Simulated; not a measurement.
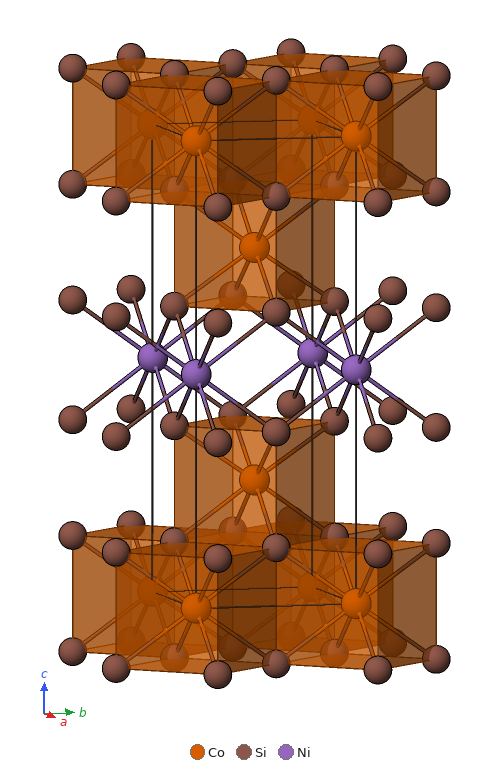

The figure gives a polyhedral picture of the atoms, viewed slightly off an axis. The lines enclose the conventional unit cell; boundary atoms appear with their images. A few atoms beyond the faces are included.

Co3Si8Ni, space group P4/mmm (No. 123), a = 3.795 Å, b = 3.795 Å, c = 10.757 Å, α = 90.00°, β = 90.00°, γ = 90.00°. Its origin is a structure type filled with these elements by a generator (whether the compound takes this form wasn't checked). Earlier steps of the study, as a rule a relaxation of our own, may have changed the cell and positions, so they can lie some per cent off the listed ones. It was run through an electronic-structure code as a DFT input.

This one geometry was computed with an electronic-structure code (DFT, plane waves, PAW) at three levels of theory: PBEsol, PBE and r2SCAN.

Q: Which level gives the highest pressure at this volume, and what does that say about its equilibrium volume?

A: Highest: PBE (0.0 GPa), which points to the largest equilibrium volume. Lowest, with the smallest volume: PBEsol (-4.8 GPa) and r2SCAN (-4.8 GPa). Levels within 0.5 GPa of each other can't be told apart.

Q: How does the band gap change with the level of theory?

A: All levels give a metal.

Q: Collect the results in a table.

A:
| level | cutoff (eV) | k-mesh of the run's cell | gap (eV) | pressure (GPa) |
| --- | --- | --- | --- | --- |
| PBEsol | 420 | 10×10×4 | metal | -4.8 |
| PBE | 420 | 10×10×4 | metal | 0.0 |
| r2SCAN | 500 | 10×10×4 | metal | -4.8 |

Gaps are taken on the k-mesh, the band path or extra points of each run.

Wall-clock times with 12 atoms in the input: PBE single point, 39 s; PBEsol single point, 45 s; r2SCAN single point, 79 s. They ran on 4 threads of Arm Neoverse V2. Launch command: `dft run input.yaml --threads 4 --pin off --max-ram 8192MiB --backend cpu --events-out ev --progress --plain --runs-dir out`. This isn't a like-for-like benchmark. The hosts were shared, so the times are rough. The program was a development build.
